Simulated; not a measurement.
```sh
dft run in.yaml --threads 2 --pin off --events-out ev --progress --plain --max-ram 4352MiB
```

```yaml
crystal:
  periodic: [false, false, false]
  atoms:
    - {symbol: O, position_ang: [-1.116147, 0.644500, 1.239309]}
    - {symbol: Si, position_ang: [-1.282751, -0.476540, 0.187436]}
    - {symbol: Se, position_ang: [0.894287, -0.625913, -1.104341]}
    - {symbol: H, position_ang: [1.504610, 0.457953, -0.322404]}
basis:
  gaussian: {orbitals: "def2-TZVPPD.json"}
total_charge: -1
hamiltonian: {xc: {name: wB97M-V}}
```

What structure does this define?

Formula HOSeSi(-). SMILES: `O=[Si-][SeH]`. The point group is Cs. All atoms lie on one plane. Coordination: 1 Si bent; 1 Se bent.

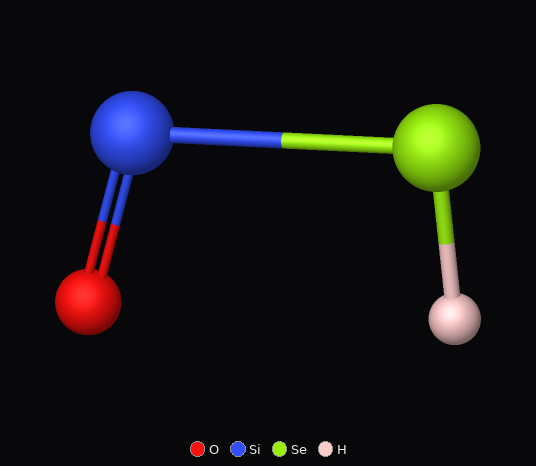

The wB97M-V/def2-TZVPPD run behind this (4 atoms in its input) took 9.5 s of wall time on 2 threads of Arm Neoverse V1. The host was shared, and the program was a development build.
